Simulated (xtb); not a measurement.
## Run report: GaNH2Cl2, geometry relaxation (part 2 of 2)

GaNH2Cl2, SMILES [NH2][Ga]([Cl])[Cl]; GFN1-xTB (xtb 6.7.1 later snapshot).  The settings are looser than a standard set-up, so the numbers are not reference values.

Geometry of the input (Å):
```
N  -0.2970  1.0396  0.0994
Ga 0.1582  -0.7206  0.0203
Cl 2.0831  -1.4260  0.2946
Cl -1.4391  -2.0583  -0.2705
H  -1.0619  1.3614  -0.3751
H  0.5483  1.7124  0.1100
```

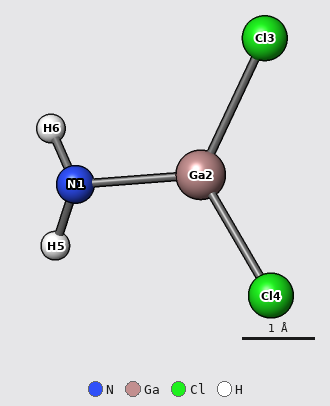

Figure 1. The geometry at step 2 of the log (ball-and-stick view, seen at a tilt; atoms are numbered from 1 in the order of the input).

The program's output, continued:
```
 iter      E             dE          RMSdq      gap      omega  full diag
   1    -14.2986932 -0.142987E+02  0.561E-02    4.90       0.0  T
   2    -14.2986947 -0.148144E-05  0.259E-02    4.91       1.6  T
   3    -14.2986947 -0.840407E-07  0.101E-02    4.91       4.0  T
   4    -14.2986948 -0.653475E-07  0.169E-03    4.91      24.2  T
   5    -14.2986948 -0.369423E-08  0.344E-04    4.91     118.6  T
   6    -14.2986948 -0.167510E-09  0.356E-05    4.91    1146.5  T
   7    -14.2986948 -0.257394E-11  0.370E-06    4.91   11047.7  T
     SCC iter.                  ...        0 min,  0.001 sec
     gradient                   ...        0 min,  0.002 sec
 * total energy  :   -14.2401613 Eh     change       -0.1099051E-03 Eh
   gradient norm :     0.0047706 Eh/α   predicted    -0.1226821E-03 (  11.63%)
   displ. norm   :     0.0269387 α      lambda       -0.3394733E-04
   maximum displ.:     0.0187682 α      in ANC's #2, #1, #3, ...

........................................................................
.............................. CYCLE    5 ..............................
........................................................................

 iter      E             dE          RMSdq      gap      omega  full diag
   1    -14.2987446 -0.142987E+02  0.111E-02    4.86       0.0  T
   2    -14.2987450 -0.420251E-06  0.539E-03    4.87       7.6  T
   3    -14.2987450 -0.252974E-07  0.294E-03    4.87      13.9  T
   4    -14.2987450 -0.208512E-08  0.485E-04    4.87      84.1  T
   5    -14.2987450 -0.158213E-09  0.133E-04    4.87     307.6  T
   6    -14.2987450 -0.243290E-10  0.163E-05    4.87    2499.0  T
     SCC iter.                  ...        0 min,  0.001 sec
     gradient                   ...        0 min,  0.002 sec
 * total energy  :   -14.2401812 Eh     change       -0.1985510E-04 Eh
   gradient norm :     0.0020893 Eh/α   predicted    -0.1698606E-04 ( -14.45%)
   displ. norm   :     0.0287224 α      lambda       -0.1717762E-04
   maximum displ.:     0.0207223 α      in ANC's #1, #4, #2, ...

   *** GEOMETRY OPTIMIZATION CONVERGED AFTER 5 ITERATIONS ***

------------------------------------------------------------------------
 total energy gain   :        -0.0090460 Eh       -5.6765 kcal/mol
 total RMSD          :         0.1661866 a0        0.0879 Å
 total power (kW/mol):        -4.7500789 (step) -910.0603 (real)
------------------------------------------------------------------------

 ANCopt (total)                0 d,  0 h,  0 min,  0.026 sec
 optimizer setup                ...        0 min,  0.000 sec (  0.251%)
 model hessian                  ...        0 min,  0.000 sec (  0.342%)
 ANC generation                 ...        0 min,  0.000 sec (  0.240%)
 coordinate transformation      ...        0 min,  0.000 sec (  0.106%)
 single point calculation       ...        0 min,  0.025 sec ( 96.139%)
 optimization log               ...        0 min,  0.000 sec (  1.249%)
 hessian update                 ...        0 min,  0.000 sec (  0.071%)
 rational function              ...        0 min,  0.000 sec (  0.940%)

================
 final structure:
================
$coord
       -0.49013386425179        2.01984090403166        0.34358518105415      n
        0.24662038982787       -1.34615995023414       -0.14583947429050      ga
        3.93606219847591       -2.72577363430269        0.66588916655075      cl
       -2.69980570582298       -4.05453768517781       -0.51478554413523      cl
       -1.98368515581606        2.71468040555107       -0.62828928351463      h
        0.97503064361705        3.21902112246690        0.05031066172444      h
$end

 Bond Distances (Angstroems)
 ---------------------------
N1-Ga2=1.8417        N1-H5=1.0121         N1-H6=1.0139         Ga2-N1=1.8417        Ga2-Cl3=2.1282       Ga2-Cl4=2.1268
Cl3-Ga2=2.1282       Cl4-Ga2=2.1268       H5-N1=1.0121         H6-N1=1.0139
 N  H  Rav=1.0130 sigma=0.0009  Rmin=1.0121  Rmax=1.0139     2
 Ga N  Rav=1.8417 sigma=0.0000  Rmin=1.8417  Rmax=1.8417     1
 Ga Cl Rav=2.1275 sigma=0.0007  Rmin=2.1268  Rmax=2.1282     2

 selected bond angles (degree)
 --------------------
H5-N1-Ga2=116.44               H6-N1-Ga2=114.96               H6-N1-H5=106.98                Cl3-Ga2-N1=119.84
Cl4-Ga2-N1=120.63              Cl4-Ga2-Cl3=117.38

 selected dihedral angles (degree)
 ---------------------------------
Cl3-Ga2-N1-H5=158.38          Cl3-Ga2-N1-H6= 32.14          Cl4-Ga2-N1-H5=321.28          Cl4-Ga2-N1-H6=195.04
           -------------------------------------------------
          |                Final Singlepoint                |
           -------------------------------------------------

          ...................................................
          :                      SETUP                      :
          :.................................................:
          :  # basis functions                  38          :
          :  # atomic orbitals                  35          :
          :  # shells                           15          :
          :  # electrons                        24          :
          :  # halogen bonds                     2          :
          :  max. iterations                   250          :
          :  Hamiltonian                  GFN1-xTB          :
          :  restarted?                      false          :
          :  GBSA solvation                  false          :
          :  PC potential                    false          :
          :  electronic temp.          300.0000000     K    :
          :  accuracy                    1.0000000          :
          :  -> integral cutoff          0.2500000E+02      :
          :  -> integral neglect         0.1000000E-07      :
          :  -> SCF convergence          0.1000000E-05 Eh   :
          :  -> wf. convergence          0.2000000E-04 e    :
          :  Broyden damping             0.4000000          :
          :  net charge                          0          :
          :  unpaired electrons                  0          :
          ...................................................

 iter      E             dE          RMSdq      gap      omega  full diag
   1    -14.2987450 -0.142987E+02  0.159E-06    4.87       0.0  T
   2    -14.2987450 -0.355271E-14  0.941E-07    4.87   43388.0  T
   3    -14.2987450 -0.195399E-13  0.437E-08    4.87  100000.0  T

   *** convergence criteria satisfied after 3 iterations ***

         #    Occupation            Energy/Eh            Energy/eV
      -------------------------------------------------------------
         1        2.0000           -0.9083911             -24.7186
       ...           ...                  ...                  ...
         6        2.0000           -0.4926079             -13.4045
         7        2.0000           -0.4852139             -13.2033
         8        2.0000           -0.4825250             -13.1302
         9        2.0000           -0.4727448             -12.8640
        10        2.0000           -0.4639216             -12.6240
        11        2.0000           -0.4628516             -12.5948
        12        2.0000           -0.4181263             -11.3778 (HOMO)
        13                         -0.2392246              -6.5096 (LUMO)
        14                         -0.1340910              -3.6488
        15                         -0.1095920              -2.9822
        16                         -0.0948849              -2.5820
        17                         -0.0534906              -1.4556
       ...                                ...                  ...
        35                          0.7039710              19.1560
      -------------------------------------------------------------
                  HL-Gap            0.1789017 Eh            4.8682 eV
             Fermi-level           -0.3286754 Eh           -8.9437 eV

 SCC (total)                   0 d,  0 h,  0 min,  0.004 sec
 SCC setup                      ...        0 min,  0.000 sec (  0.951%)
 Dispersion                     ...        0 min,  0.000 sec (  0.329%)
 classical contributions        ...        0 min,  0.000 sec (  0.196%)
 integral evaluation            ...        0 min,  0.001 sec ( 33.078%)
 iterations                     ...        0 min,  0.001 sec ( 14.165%)
 molecular gradient             ...        0 min,  0.002 sec ( 48.415%)
 printout                       ...        0 min,  0.000 sec (  2.574%)

         :::::::::::::::::::::::::::::::::::::::::::::::::::::
         ::                     SUMMARY                     ::
         :::::::::::::::::::::::::::::::::::::::::::::::::::::
         :: total energy             -14.240181164975 Eh    ::
         :: gradient norm              0.002090460311 Eh/a0 ::
         :: HOMO-LUMO gap              4.868164292970 eV    ::
         ::.................................................::
         :: SCC energy               -14.298745005147 Eh    ::
         :: -> electrostatic           0.023654121193 Eh    ::
         :: repulsion energy           0.060603678133 Eh    ::
         :: dispersion energy         -0.002039837962 Eh    ::
         :: halogen bond corr.         0.000000000000 Eh    ::
         :: add. restraining           0.000000000000 Eh    ::
         :: total charge              -0.000000000000 e     ::
         :::::::::::::::::::::::::::::::::::::::::::::::::::::

           -------------------------------------------------
          |                Property Printout                |
           -------------------------------------------------

    * Orbital Energies and Occupations

         #    Occupation            Energy/Eh            Energy/eV
      -------------------------------------------------------------
         1        2.0000           -0.9083911             -24.7186
         2        2.0000           -0.9028888             -24.5689
         3        2.0000           -0.7383780             -20.0923
         4        2.0000           -0.5643812             -15.3576
         5        2.0000           -0.5436266             -14.7928
         6        2.0000           -0.4926079             -13.4045
         7        2.0000           -0.4852139             -13.2033
         8        2.0000           -0.4825250             -13.1302
         9        2.0000           -0.4727448             -12.8640
        10        2.0000           -0.4639216             -12.6240
        11        2.0000           -0.4628516             -12.5948
        12        2.0000           -0.4181263             -11.3778 (HOMO)
        13                         -0.2392246              -6.5096 (LUMO)
        14                         -0.1340910              -3.6488
        15                         -0.1095920              -2.9822
        16                         -0.0948849              -2.5820
        17                         -0.0534906              -1.4556
        18                         -0.0464774              -1.2647
        19                         -0.0427257              -1.1626
        20                         -0.0416827              -1.1342
        21                         -0.0396340              -1.0785
        22                         -0.0350280              -0.9532
        23                         -0.0349817              -0.9519
       ...                                ...                  ...
        35                          0.7039710              19.1560
      -------------------------------------------------------------
                  HL-Gap            0.1789017 Eh            4.8682 eV
             Fermi-level           -0.3286754 Eh           -8.9437 eV

  Mulliken/CM5 charges         n(s)   n(p)   n(d)
     1     -0.52122 -0.95879   1.466  4.055  0.000
     2      0.45587  0.49771   1.064  0.967  0.514
     3     -0.17450 -0.16512   1.890  5.290 -0.006
     4     -0.17202 -0.16260   1.890  5.288 -0.006
     5      0.20627  0.39499   0.794  0.000  0.000
     6      0.20561  0.39382   0.794  0.000  0.000

Wiberg/Mayer (AO) data.
largest (>0.10) Wiberg bond orders for each atom

 ---------------------------------------------------------------------------
     #   Z sym  total        # sym  WBO       # sym  WBO       # sym  WBO
 ---------------------------------------------------------------------------
     1   7      3.134 --     2      1.102     6      0.924     5      0.924
     2  31      3.544 --     4      1.195     3      1.193     1      1.102
     3  17      1.362 --     2      1.193
     4  17      1.365 --     2      1.195
     5   1      0.960 --     1      0.924
     6   1      0.961 --     1      0.924
 ---------------------------------------------------------------------------

Topologies differ in total number of bonds
Writing topology from bond orders to xtbtopo.mol

 dipole moment from electron density (au)
     X       Y       Z
  -0.0909   1.3606  -0.8360  total (Debye):    4.065

           -------------------------------------------------
          |                Geometry Summary                 |
           -------------------------------------------------

      molecular mass/u    :      156.6515259
   center of mass at/Å    :        0.1795173      -1.0133087      -0.0019639
  moments of inertia/u·Å² :        0.1295533E+03   0.2366717E+03   0.3640995E+03
rotational constants/cm⁻¹ :        0.1301212E+00   0.7122793E-01   0.4629952E-01

 * 5 selected distances

     #   Z          #   Z                                           value/Å
     1   7          2  31                                         1.8416817
     2  31          3  17                                         2.1282019 (max)
     2  31          4  17                                         2.1267961
     1   7          5   1                                         1.0121042 (min)
     1   7          6   1                                         1.0138614

 * 3 distinct bonds (by element types)

   Z      Z             #   av. dist./Å        max./Å        min./Å
   1 H    7 N           2     1.0129828     1.0138614     1.0121042
   7 N   31 Ga          1     1.8416817     1.8416817     1.8416817
  17 Cl  31 Ga          2     2.1274990     2.1282019     2.1267961

optimized geometry written to: xtbopt.coord

           -------------------------------------------------
          | TOTAL ENERGY              -14.240181164975 Eh   |
          | GRADIENT NORM               0.002090460311 Eh/α |
          | HOMO-LUMO GAP               4.868164292970 eV   |
           -------------------------------------------------

------------------------------------------------------------------------
------------------------------------------------------------------------
 total:
 *  cpu-time:     0 d,  0 h,  0 min,  0.043 sec
 * ratio c/w:     1.000 speedup
 SCF:
 *  cpu-time:     0 d,  0 h,  0 min,  0.006 sec
 * ratio c/w:     1.000 speedup
 ANC optimizer:
 *  cpu-time:     0 d,  0 h,  0 min,  0.031 sec
 * ratio c/w:     1.000 speedup
```

Standard error:
```
normal termination of xtb
```

Trajectory as extended XYZ (Å, eV, eV/Å), 5 frames, from step=0 to step=4:
```
6
Properties=species:S:1:pos:R:3 step=0 energy=-387.24891
N    -0.2970    1.0396    0.0994
Ga    0.1582   -0.7206    0.0203
Cl    2.0831   -1.4260    0.2946
Cl   -1.4391   -2.0583   -0.2705
H    -1.0619    1.3614   -0.3751
H     0.5483    1.7124    0.1100
6
Properties=species:S:1:pos:R:3 step=1 energy=-387.46648
N    -0.2755    1.0583    0.1303
Ga    0.1463   -0.7124   -0.0435
Cl    2.1136   -1.4474    0.3290
Cl   -1.4508   -2.1136   -0.2614
H    -1.0648    1.4198   -0.3620
H     0.5228    1.7038    0.0864
6
Properties=species:S:1:pos:R:3 step=2 energy=-387.49154
N    -0.2658    1.0665    0.1598
Ga    0.1352   -0.7109   -0.0815
Cl    2.0871   -1.4473    0.3404
Cl   -1.4280   -2.1427   -0.2520
H    -1.0490    1.4437   -0.3563
H     0.5120    1.6993    0.0684
6
Properties=species:S:1:pos:R:3 step=3 energy=-387.49453
N    -0.2621    1.0692    0.1822
Ga    0.1278   -0.7120   -0.0668
Cl    2.0814   -1.4425    0.3474
Cl   -1.4244   -2.1463   -0.2745
H    -1.0494    1.4390   -0.3362
H     0.5182    1.7011    0.0266
6
Properties=species:S:1:pos:R:3 step=4 energy=-387.49507
N    -0.2594    1.0689    0.1818
Ga    0.1305   -0.7124   -0.0772
Cl    2.0829   -1.4424    0.3524
Cl   -1.4287   -2.1456   -0.2724
H    -1.0497    1.4365   -0.3325
H     0.5160    1.7034    0.0266
```

Results in brief:

```tsv
quantity	value
outcome	converged
electrons treated	24
total energy	−14.240181 hartree
dispersion energy	−0.002040 hartree
basis functions	38
HOMO	−11.38 eV
LUMO	−6.51 eV
dipole moment	4.07 D
hardware	1 thread of Arm Neoverse V1, 24 GiB of memory available, shared host
peak memory	0.074 GiB
```

Notes:

Settings noted for this run: method = gfn1-xtb; task = optimise; opt_level = sloppy; x = {}; partner = base. These settings are looser than, or depart from, a standard set-up, so the numbers are not reference values for this system.
